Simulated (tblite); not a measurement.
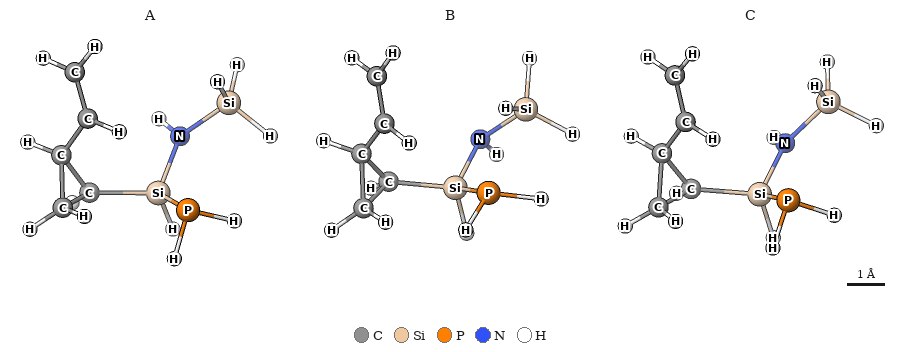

3 geometries from one relaxation of C₅H₁₄NPSi₂, in shuffled order. A ball-and-stick model, seen at a tilt.

Computed with GFN2-xTB geometry optimisation, gas phase in tblite 0.8.0. 

> Order the frames from highest to lowest energy.

B, C, A. They are steps 0, 52, 165, at +38.9 kcal/mol, +0.93 kcal/mol relative to the last. Over 165 geometry steps the energy falls by 38.9 kcal/mol. The atom that moves furthest after the best rigid fit is an H atom (1.63 Å). Largest moves by element: H 1.63 Å, N 0.61 Å, P 0.49 Å, C 0.35 Å, Si 0.29 Å. Near-neighbour distances that change, for instance: P–Si 3.186 → 3.671 Å, H–P 1.463 → 1.385 Å, N–Si 1.795 → 1.731 Å, P–Si 2.183 → 2.241 Å. Bond angles that change, for instance: Si–N–Si 107.3° → 130.4°, H–P–H 111.6° → 92.2°, Si–P–H 112.9° → 94.7°. Groups turn about C–Si by about 25°, C–C by about 20°.

The GFN2-xTB geometry optimisation behind this (23 atoms in its input) took 2.2 s of wall time on one thread of Intel Xeon 6975P-C, with a peak memory of 0.18 GiB. The host was shared, so the time is rough.
